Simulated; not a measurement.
# 1T-TiS2 monolayer in a perpendicular field

Aim: how the 1T-TiS2 monolayer screens a field along its normal, and what the field does to its bands. A positive field points along +c.

Program: an electronic-structure code. Level of theory: plane-wave DFT, PBE-D3(BJ), built-in PAW, in the first sound run; inputs show where later runs differ. Results are calculated unless marked as measured.

## 1. The starting structure

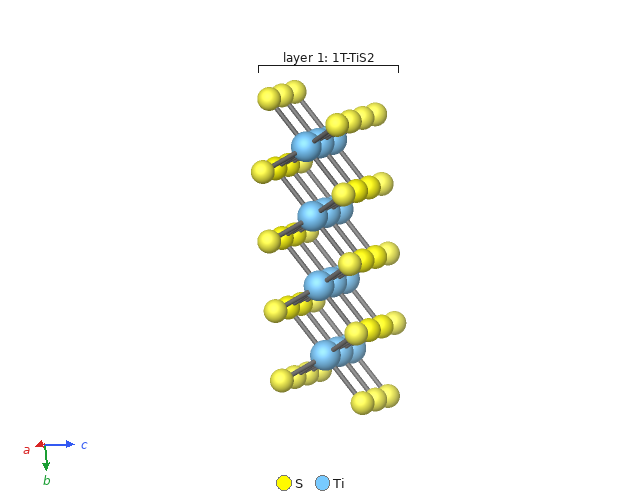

Start, viewed from the side, with the c axis across the page; sulfur yellow, titanium blue. 2×3×1 cells are drawn. Some periodic images of atoms are drawn too.

The cell holds 3 atoms: 2 S and 1 Ti. Cell: a = 3.410 Å, b = 3.410 Å, c = 37.214 Å, α = 90.0°, β = 90.0°, γ = 120.0°. Vacuum lies along c.

## 2. Relaxation

The starting cell is a guess, so the in-plane lattice and the atoms are relaxed first, with the slab cut off from its images along the normal.

input.yaml

```yaml
crystal:
  lattice:
    - [3.41, 0.0, 0.0]
    - [-1.705, 2.9531466269, 0.0]
    - [0.0, 0.0, 37.2138828937]
  atoms:
    - { symbol: S, position: [0.6666666667, 0.3333333333, 0.4581623489] }
    - { symbol: Ti, position: [0.0, 0.0, 0.5] }
    - { symbol: S, position: [0.3333333333, 0.6666666667, 0.5418376511] }
  periodic: [true, true, false]
kpoints:
  mp_grid: { grid: [12, 12, 1] }
hamiltonian:
  xc: pbe
  dispersion: d3bj
scf:
  occupations: { method: fermi_dirac, width: 0.05 }
  convergence: { dr2_threshold: 1.0e-09 }
relax:
  f_tol: 0.004
  max_steps: 90
  cell: {}
output:
  write_potential: true
  write_density: true
  volumetric_format: npy
```

Run with:

```sh
> dft run input.yaml --threads 2 --pin off --max-ram 3072MiB --backend cpu --events-out ev --progress --plain --runs-dir out
```

Numbers of over 12 decimals in the logs are rounded to 6 here.

What it wrote:

```text
Warning: relax.cell: scf.convergence.dr2_threshold = 1e-9 eV is looser than the 1.74445050681e-10 eV advised for a relaxation that steers and ends on the stress (1e-10 eV for each atom of the cell: 3, times the square of relax.cell.stress_2d_tol = 0.05 N/m over 13.1 Å (the atoms' height at the walk's start and 5 Å past either face), 3.813e-2 GPa, over a crystal's default 0.05). What an SCF threshold leaves in a stress goes as its square root, and in the free energy as the threshold itself, and one threshold admits the most on a small cell: [figures from the program's tests cut] Set scf.convergence.dr2_threshold to 1.74445050681e-10 eV or tighter. [rest of the remark cut]
Engine: dft, aarch64-unknown-linux-gnu
Pseudopotentials: kind: paw
Pseudopotential: S, paw, valence charge 6, recommended cutoff 420 eV (normal), S.paw
Pseudopotential: Ti, paw, valence charge 12, recommended cutoff 420 eV (normal), Ti.paw
Functional definition: PBE
  parameter kappa = 0.804
  parameter beta = 0.066725
  exchange = pbe_x(kappa = kappa, mu = beta*pi^2/3)
  correlation = pbe_c(beta = beta)
Crystal: 3 atoms, lattice volume = 374.752 Å³
Basis set: ecut = 420 eV, 7349 PW (Γ), exchange–correlation on 48×48×500 points (8 copies of the dense FFT grid, shifted against one another)
Bands: 16, of which v1, the nominal top of the filled ones, is band 12 counted from 1 (11 counted from 0)
Symmetry: 12 space group operations
Space group: P-3m1 (ITA 164), of the structure as read, at distance tolerance 7.2e-5 Å
k-points: 19 of 144
Non-local potential: S, projectors of the file, l = 0: 2, l = 1: 2, l = 2: 2
Non-local potential: Ti, projectors of the file, l = 0: 3, l = 1: 2, l = 2: 3, l = 3: 1
PAW form: soft (Blöchl's): semilocal exchange-correlation on the pseudo side does not see the compensation charge
PAW one-centre angular grid: S, 110 points (default); XC on 64 Gauss nodes
PAW one-centre angular grid: Ti, 590 points (default); XC on 64 Gauss nodes
Initial density: superposition of atomic densities (neutral atoms: chi_scale 0, normalization atom), corrected by the library's trained network
Initial wavefunctions: pseudopotential atomic-orbital guess
Functional: x = pbe(κ = 0.804, μ = 0.219515), c = pbe(β = 0.066725)
SCF iter   1: F=—  HF=-4308.275966 eV  |F-HF|=—  |Δ(HF+E_count)|=         —  Δρ=8.10e-4  dr2=3.51e-3  ethr=1.77e-3  ⟨swp⟩=12.1  Hψ=2554  notcnv=0
preconditioner: auto → LDOS  [metal: Δε(μ)=0.108 eV  Ē_g=6.577 eV  σ=0.050 eV  W_gap=0.43  n_scr=20 (ndim 8)  ℏωp=7.7 eV  f_vac=0.808  D(μ)=0.72/eV (n_scr^D=6)  β→1.0]
SCF iter   2: F=—  HF=-4308.277975 eV  |F-HF|=—  |Δ(HF+E_count)|=   2.01e-3  Δρ=1.06e-3  dr2=1.03e-2  ethr=1.46e-5  ⟨swp⟩=3.1  Hψ=899  notcnv=0
SCF iter   3: F=—  HF=-4308.277119 eV  |F-HF|=—  |Δ(HF+E_count)|=   8.56e-4  Δρ=3.43e-4  dr2=1.25e-3  ethr=1.46e-5  ⟨swp⟩=2.1  Hψ=499  notcnv=0
SCF iter   4: F=—  HF=-4308.277007 eV  |F-HF|=—  |Δ(HF+E_count)|=   1.13e-4  Δρ=7.61e-5  dr2=4.54e-5  ethr=5.20e-6  ⟨swp⟩=2.3  Hψ=448  notcnv=0
SCF iter   5: F=—  HF=-4308.276951 eV  |F-HF|=—  |Δ(HF+E_count)|=   5.54e-5  Δρ=1.18e-5  dr2=7.21e-7  ethr=1.89e-7  ⟨swp⟩=2.4  Hψ=515  notcnv=0
SCF iter   6: F=—  HF=-4308.276872 eV  |F-HF|=—  |Δ(HF+E_count)|=   7.93e-5  Δρ=3.54e-6  dr2=6.96e-8  ethr=3.01e-9  ⟨swp⟩=3.4  Hψ=693  notcnv=0
SCF iter   7: F=—  HF=-4308.276872 eV  |F-HF|=—  |Δ(HF+E_count)|=   5.31e-8  Δρ=1.56e-6  dr2=6.77e-9  ethr=2.90e-10  ⟨swp⟩=2.6  Hψ=494  notcnv=0
SCF iter   8: F=-4308.276872 eV  HF=-4308.276872 eV  |F-HF|=1.99e-9  |Δ(HF+E_count)|=   1.09e-8  Δρ=4.98e-7  dr2=9.05e-10  ethr=4.17e-12  ⟨swp⟩=11.6  Hψ=2373  notcnv=0
SCF 1 converged in 8 iterations: F = -4308.276872 eV  dr2 = 9.05e-10
  greatest PAW one-centre occupation: 0.999 electrons in one spin orbital (limit 2), on the Ti atom at site 1 (counted from 0), in its partial waves of l = 0
relax step   1: F+E_penalty+E_count = -4308.27687191 eV  Δ(F+E_penalty+E_count) = +0.000e0 eV  max|allowed force component| = 1.564e0 eV/Å  Δτ_max = 0.0000 Å  P = -4.189 N/m  Ω = 374.752 Å³  fix = [c, alpha, beta]  reactions: c -0.000 N/m  (8 SCF iters, accepted)
Crystal: 3 atoms, lattice volume = 376.258 Å³
Initial density: handed on by an earlier stage of this run
Initial wavefunctions: those handed on with the density
iter 1 solved again at ethr=1.12e-3 eV; its pass at ethr=3.10e-3 eV (dr2=2.68e-1 eV) is discarded
SCF iter   1: F=—  HF=-4308.520670 eV  |F-HF|=—  |Δ(HF+E_count)|=         —  Δρ=5.57e-3  dr2=3.21e-1  ethr=1.12e-3  ⟨swp⟩=2.0  Hψ=2942  notcnv=0
preconditioner: auto → LDOS  [insulator: Δε(μ)=0.484 eV  Ē_g=6.898 eV  σ=0.050 eV  W_gap=0.51  n_scr=20 (ndim 8)  ℏωp=7.7 eV  f_vac=0.821  D(μ)=0.40/eV (n_scr^D=4)  ε∞_Penn≈2.2  β→1.0]
SCF iter   2: F=—  HF=-4308.725324 eV  |F-HF|=—  |Δ(HF+E_count)|=   2.05e-1  Δρ=1.23e-2  dr2=1.66e0  ethr=1.12e-3  ⟨swp⟩=4.9  Hψ=795  notcnv=0  recentre
preconditioner: auto → Resta (q_TF=auto, 1.725 Å⁻¹)  ε∞=2.1  [insulator: Δε(μ)=0.620 eV  Ē_g=7.444 eV  σ=0.050 eV  W_gap=1.00  n_scr=20 (ndim 8)  ℏωp=7.7 eV  f_vac=0.819  D(μ)=0.00/eV (n_scr^D=0)  ε∞_Penn≈2.1  vacuum switching on, ρ_ref=4.0e-3 e/Å³  β→0.5]
SCF iter   3: F=—  HF=-4308.472289 eV  |F-HF|=—  |Δ(HF+E_count)|=   2.53e-1  Δρ=1.35e-3  dr2=8.44e-3  ethr=1.12e-3  ⟨swp⟩=4.1  Hψ=826  notcnv=0
SCF iter   4: F=—  HF=-4308.472935 eV  |F-HF|=—  |Δ(HF+E_count)|=   6.46e-4  Δρ=8.43e-4  dr2=3.12e-3  ethr=3.52e-5  ⟨swp⟩=2.7  Hψ=657  notcnv=0
SCF iter   5: F=—  HF=-4308.472441 eV  |F-HF|=—  |Δ(HF+E_count)|=   4.94e-4  Δρ=3.08e-4  dr2=6.42e-4  ethr=1.30e-5  ⟨swp⟩=3.5  Hψ=710  notcnv=0
SCF iter   6: F=—  HF=-4308.472368 eV  |F-HF|=—  |Δ(HF+E_count)|=   7.25e-5  Δρ=7.32e-5  dr2=2.07e-5  ethr=2.67e-6  ⟨swp⟩=2.4  Hψ=447  notcnv=0
SCF iter   7: F=—  HF=-4308.472394 eV  |F-HF|=—  |Δ(HF+E_count)|=   2.60e-5  Δρ=3.46e-5  dr2=3.79e-6  ethr=8.61e-8  ⟨swp⟩=3.4  Hψ=635  notcnv=0
SCF iter   8: F=—  HF=-4308.472392 eV  |F-HF|=—  |Δ(HF+E_count)|=   1.90e-6  Δρ=6.22e-6  dr2=1.45e-7  ethr=1.58e-8  ⟨swp⟩=2.5  Hψ=599  notcnv=0
SCF iter   9: F=—  HF=-4308.472312 eV  |F-HF|=—  |Δ(HF+E_count)|=   7.99e-5  Δρ=8.75e-7  dr2=3.72e-9  ethr=6.05e-10  ⟨swp⟩=3.1  Hψ=640  notcnv=0
SCF iter  10: F=-4308.472312 eV  HF=-4308.472312 eV  |F-HF|=1.00e-11  |Δ(HF+E_count)|=   1.17e-9  Δρ=3.16e-7  dr2=3.09e-10  ethr=4.17e-12  ⟨swp⟩=12.1  Hψ=2518  notcnv=0
SCF 2 converged in 10 iterations: F = -4308.472312 eV  dr2 = 3.09e-10
relax step   2: F+E_penalty+E_count = -4308.47231243 eV  Δ(F+E_penalty+E_count) = -1.954e-1 eV  max|allowed force component| = 6.449e-1 eV/Å  Δτ_max = 0.1966 Å  P = +0.327 N/m  Ω = 376.258 Å³  energy of the carried Pulay correction = -1.112e-5 eV  fix = [c, alpha, beta]  reactions: c +0.000 N/m  (10 SCF iters, accepted)
Crystal: 3 atoms, lattice volume = 370.943 Å³
Basis set: ecut = 420 eV, 7301 PW (Γ), exchange–correlation on 48×48×500 points (8 copies of the dense FFT grid, shifted against one another)
iter 1 solved again at ethr=1.08e-4 eV; its pass at ethr=3.10e-3 eV (dr2=2.60e-2 eV) is discarded
SCF iter   1: F=—  HF=-4308.516465 eV  |F-HF|=—  |Δ(HF+E_count)|=         —  Δρ=1.71e-3  dr2=2.38e-2  ethr=1.08e-4  ⟨swp⟩=2.1  Hψ=2877  notcnv=0
preconditioner: auto → LDOS  [insulator: Δε(μ)=0.388 eV  Ē_g=6.981 eV  σ=0.050 eV  W_gap=0.63  n_scr=20 (ndim 8)  ℏωp=7.7 eV  f_vac=0.813  D(μ)=0.43/eV (n_scr^D=4)  ε∞_Penn≈2.2  β→1.0]
SCF iter   2: F=—  HF=-4308.530638 eV  |F-HF|=—  |Δ(HF+E_count)|=   1.42e-2  Δρ=3.91e-3  dr2=1.46e-1  ethr=9.93e-5  ⟨swp⟩=3.9  Hψ=722  notcnv=0  recentre
SCF iter   3: F=—  HF=-4308.513753 eV  |F-HF|=—  |Δ(HF+E_count)|=   1.69e-2  Δρ=7.78e-4  dr2=4.60e-3  ethr=9.93e-5  ⟨swp⟩=3.3  Hψ=673  notcnv=0
SCF iter   4: F=—  HF=-4308.513362 eV  |F-HF|=—  |Δ(HF+E_count)|=   3.92e-4  Δρ=1.50e-4  dr2=7.56e-5  ethr=1.92e-5  ⟨swp⟩=2.6  Hψ=501  notcnv=0
SCF iter   5: F=—  HF=-4308.513299 eV  |F-HF|=—  |Δ(HF+E_count)|=   6.22e-5  Δρ=3.87e-5  dr2=3.46e-6  ethr=3.15e-7  ⟨swp⟩=3.1  Hψ=663  notcnv=0
SCF iter   6: F=—  HF=-4308.513300 eV  |F-HF|=—  |Δ(HF+E_count)|=   3.20e-7  Δρ=1.25e-5  dr2=5.46e-7  ethr=1.44e-8  ⟨swp⟩=3.6  Hψ=693  notcnv=0
SCF iter   7: F=—  HF=-4308.513222 eV  |F-HF|=—  |Δ(HF+E_count)|=   7.77e-5  Δρ=4.04e-6  dr2=4.99e-8  ethr=2.28e-9  ⟨swp⟩=2.5  Hψ=564  notcnv=0
SCF iter   8: F=—  HF=-4308.513222 eV  |F-HF|=—  |Δ(HF+E_count)|=   1.03e-9  Δρ=1.22e-6  dr2=3.02e-9  ethr=2.08e-10  ⟨swp⟩=3.0  Hψ=662  notcnv=0
SCF iter   9: F=-4308.513222 eV  HF=-4308.513222 eV  |F-HF|=4.27e-10  |Δ(HF+E_count)|=   1.26e-9  Δρ=2.24e-7  dr2=1.09e-10  ethr=4.17e-12  ⟨swp⟩=11.7  Hψ=2378  notcnv=0
SCF 3 converged in 9 iterations: F = -4308.513222 eV  dr2 = 1.09e-10
relax step   3: F+E_penalty+E_count = -4308.51322195 eV  Δ(F+E_penalty+E_count) = -4.091e-2 eV  max|allowed force component| = 5.554e-2 eV/Å  Δτ_max = 0.0663 Å  P = -0.762 N/m  Ω = 370.943 Å³  energy of the carried Pulay correction = +2.834e-5 eV  fix = [c, alpha, beta]  reactions: c -0.000 N/m  (9 SCF iters, accepted)
[...]
relax step   4: F+E_penalty+E_count = -4308.51593651 eV  Δ(F+E_penalty+E_count) = -2.715e-3 eV  max|allowed force component| = 2.397e-2 eV/Å  Δτ_max = 0.0042 Å  P = -0.260 N/m  Ω = 367.439 Å³  energy of the carried Pulay correction = +5.467e-5 eV  fix = [c, alpha, beta]  reactions: c -0.000 N/m  (7 SCF iters, accepted)
[...]
relax step   5: F+E_penalty+E_count = -4308.51626958 eV  Δ(F+E_penalty+E_count) = -3.331e-4 eV  max|allowed force component| = 2.106e-3 eV/Å  Δτ_max = 0.0008 Å  P = -0.004 N/m  Ω = 365.912 Å³  energy of the carried Pulay correction = +6.622e-5 eV  fix = [c, alpha, beta]  reactions: c -0.000 N/m  (7 SCF iters, accepted)
Initial wavefunctions: pseudopotential atomic-orbital guess (no wavefunctions were taken with the density)
iter 1 solved again at ethr=4.97e-7 eV; its pass at ethr=3.10e-3 eV (dr2=1.19e-4 eV) is discarded
SCF iter   1: F=—  HF=-4308.516311 eV  |F-HF|=—  |Δ(HF+E_count)|=         —  Δρ=6.38e-6  dr2=2.08e-8  ethr=4.97e-7  ⟨swp⟩=5.0  Hψ=3852  notcnv=0
eigensolver tolerance schedule: the retry pair's looser diagonalisation over-reported the residual by 5730.54 of it (diagonalisation noise at 11.25 of the residual, at the tolerance the schedule requests for it); recorded, not acted on — ethr = c·dr2/N_el stays at c = 1.0e-1
preconditioner: auto → LDOS  [insulator: Δε(μ)=0.350 eV  Ē_g=7.005 eV  σ=0.050 eV  W_gap=0.70  n_scr=20 (ndim 8)  ℏωp=7.8 eV  f_vac=0.814  D(μ)=0.45/eV (n_scr^D=4)  ε∞_Penn≈2.2  β→1.0]
SCF iter   2: F=—  HF=-4308.516192 eV  |F-HF|=—  |Δ(HF+E_count)|=   1.19e-4  Δρ=1.61e-6  dr2=9.78e-9  ethr=8.67e-11  ⟨swp⟩=5.3  Hψ=1083  notcnv=0
SCF iter   3: F=—  HF=-4308.516192 eV  |F-HF|=—  |Δ(HF+E_count)|=  8.09e-10  Δρ=1.29e-6  dr2=1.51e-8  ethr=4.08e-11  ⟨swp⟩=2.9  Hψ=582  notcnv=0
SCF iter   4: F=-4308.516192 eV  HF=-4308.516192 eV  |F-HF|=1.52e-10  |Δ(HF+E_count)|=  2.92e-10  Δρ=2.60e-7  dr2=6.61e-10  ethr=4.17e-12  ⟨swp⟩=13.4  Hψ=2740  notcnv=0
SCF 6 converged in 4 iterations: F = -4308.516192 eV  dr2 = 6.61e-10
relax step   6: F+E_penalty+E_count = -4308.51619219 eV  Δ(F+E_penalty+E_count) = +7.739e-5 eV  max|allowed force component| = 2.128e-3 eV/Å  Δτ_max = 0.0000 Å  P = -0.003 N/m  Ω = 365.912 Å³  fix = [c, alpha, beta]  reactions: c -0.000 N/m  stress off target by 2.63e-3 N/m on what of the cell is left free  SCF on the basis re-selected at this cell (its energy is not comparable with the rows above)  (4 SCF iters)
basis re-selected at this cell: Δ(F+E_penalty+E_count) = +7.739e-5 eV, ΔP = +0.001 N/m vs the last step (what re-selecting the basis moved, of the pressure what is left beyond the Pulay correction that the steps carried, after the strain that the cell walked since its last selection, with what the two solves' SCF thresholds leave and, on support functions, any second-order correction that the steps lacked; it is no m [...]
SCF converged after 4 iterations
Free energy (F): -4308.516192 eV
Harris-Foulkes:  -4308.516192 eV  (|F-HF|=1.52e-10)
Internal energy: -4308.512337 eV  (E = F + TS)
E sigma→0 (E₀):  -4308.514264 eV
Entropy (-TS):   -0.003856 eV (-1.285 meV/atom)
Fermi energy:    -5.762711 eV
--- Per-component energies (eV) ---
  E_band       = -539.939201
  E_kinetic    = 485.828527
  E_local      = -43595.351346  (includes V_loc(G=0)·N_el)
  E_nonlocal   = 62.713717
  E_hartree    = 21491.674990
  E_xc         = -292.545191
  E_vxc        = -297.891334  (∫ρ·V_xc dr)
  E_paw        = -2246.857129  (= ΣΔE_a)
  E_vpaw       = -178.586500  (= ΣTr[D̂ρ^β])
  E_aug_tail   = 0.000136  (compensation charges beyond the density's cutoff)
  E_ewald      = 19786.856383
  E_disp       = -0.832425  (pairwise vdW)
  E_smearing   = -0.003856  (= −TS)
  E_closure    = -0.000000  (closes the sum)
  Σ components = -4308.516192   (vs F -4308.516192, Δ=0.00e0)
--- Forces (eV/Å), atoms counted from 1 ---
  atom   1  S     -0.00000000     0.00000000    -0.00212800
  atom   2  Ti     0.00000000     0.00000000     0.00000000
  atom   3  S      0.00000000    -0.00000000     0.00212800
  max |Σ_I F_I| component: 2.10e-29 eV/Å
--- 2D stress c σ (N/m, compression-positive) ---
       -0.002631      -0.000000      -0.000000
       -0.000000      -0.002631      -0.000000
       -0.000000      -0.000000      -0.000000
  P = ½ c Tr σ = -0.0026 N/m
--- Band table (eV; the first three rows and the last of 19) ---
  k-point 0: bands = [... 8 lower, -8.4610, -7.2566, -5.6478, -5.6478, -5.2530, -5.2530, -4.6809, -2.0534]
  k-point 1: bands = [... 8 lower, -8.4323, -7.0299, -6.3809, -6.0691, -5.0851, -4.8482, -4.4994, -2.3544]
  k-point 2: bands = [... 8 lower, -8.3674, -7.5387, -6.7701, -6.5628, -5.1691, -4.4198, -4.1987, -2.7800]
  k-point 18: bands = [... 8 lower, -9.8323, -8.4621, -8.2001, -8.2001, -4.5005, -4.0744, -4.0744, -2.4401]
  the weakly bound empty levels are not read free of the cell's end (no_gap_told)
--- Relaxed structure (5 steps of the walk, 5 accepted, 1 SCFs on fresh bases) ---
  F+E_penalty+E_count = -4308.51619219 eV   max|allowed force component| = 2.128e-3 eV/Å   (the final SCF, on the basis selected at the relaxed cell)
  cell:  # Å, volume = 365.9117 Å³
    - [3.369538, 0.0, 0]
    - [-1.684769, 2.918105, 0]
    - [0, 0, 37.2138828937]
  atoms:
    - { symbol: S, position: [0.666667, 0.333333, 0.461528] }
    - { symbol: Ti, position: [0, 0, 0.5] }
    - { symbol: S, position: [0.333333, 0.666667, 0.538472] }
```

Run time: 44 s. Hardware: 2 threads of Arm Neoverse N1, shared host; peak memory 0.58 GiB.

Relaxation path:

```
step  energy less that of the first step (eV)  largest force component (eV/Å)  volume (Å³)
   1                                   0.0000                          1.5644       374.75
   2                                  -0.1954                          0.6449       376.26
   3                                  -0.2363                          0.0555       370.94
   4                                  -0.2391                          0.0240       367.44
   5                                  -0.2394                          0.0021       365.91
  6*                                  -0.2393                          0.0021       365.91
```

Relaxation steps marked * repeat the geometry before them on a plane-wave basis chosen anew for their cell, so energy and pressure can jump there.

Forces are held to the 12 operations that the run works with; a distortion that breaks them can't arise in this run.

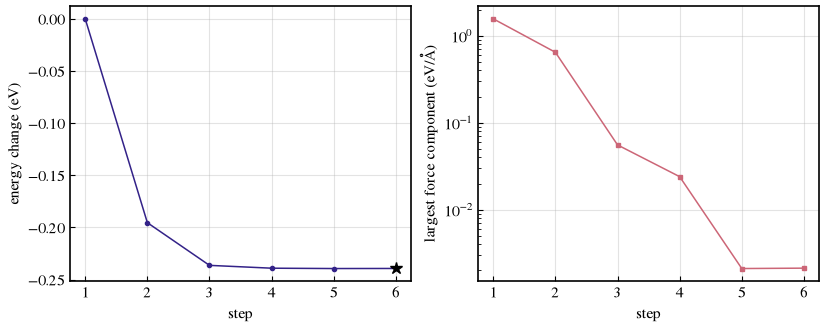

Energy and largest force along the relaxation. Stars mark steps on a basis chosen anew.

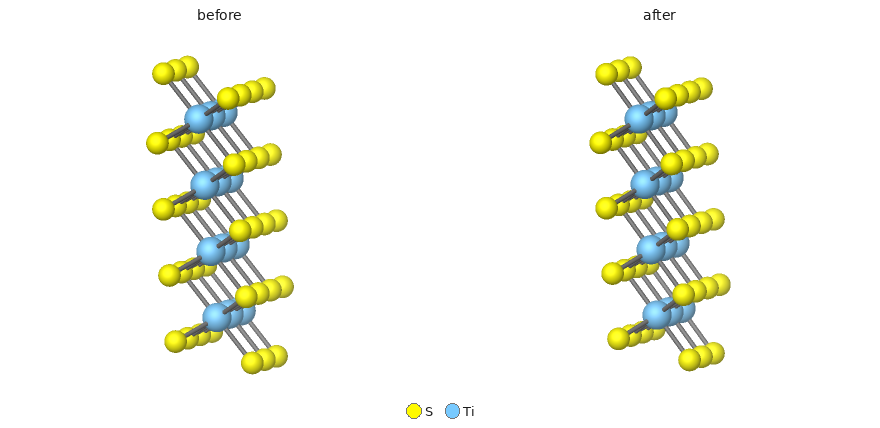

The structure before and after the relaxation, drawn at the same scale.

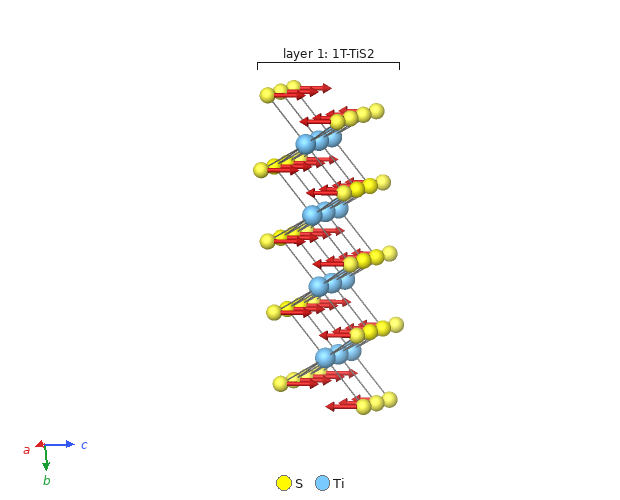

Displacements in the relaxation, exaggerated, measured against the changing cell; the longest in the cell stands for 0.13 Å. 2×3×1 cells are drawn. Some periodic images of atoms are drawn too.

```
cell as run  before  after  change
      a (Å)   3.410  3.370  -1.2 %
      b (Å)   3.410  3.370  -1.2 %
```

The atoms that moved most (Å, along periodic axes as changes of fractional coordinates times the final cell, across vacuum about the mean position):

```
atom     dx     dy      dz  length
  S1  0.000  0.000   0.125   0.125
  S3  0.000  0.000  -0.125   0.125
```

Final coordinates:

```xyz
3
Lattice="3.3695 0.0000 0.0000 -1.6848 2.9181 0.0000 0.0000 0.0000 37.2139" Properties=species:S:1:pos:R:3
S     1.6848    0.9727   17.1753
Ti    0.0000    0.0000   18.6069
S     0.0000    1.9454   20.0386
```

This step gave:

```yaml
energy_at_zero_smearing: -4308.5143 eV
```

The lattice constant a goes from 3.410 to 3.370 Å.

(Part 1 of 4 ends here.)

[Logs are printed without paths, hosts, clocks, repeated set-up lines and the standing remarks that a program may print on its own settings, such as how far it seeks lower states.]

[Hosts, paths, dates, database ids (printed as entryN), source tags and the programs' standing remarks are cut or masked in the printed files.]

[Maps of the electrostatic potential energy from the program leave out the sawtooth potential of an applied field or a dipole correction, so their vacuum need not be flat; planar profiles and work functions include it.]
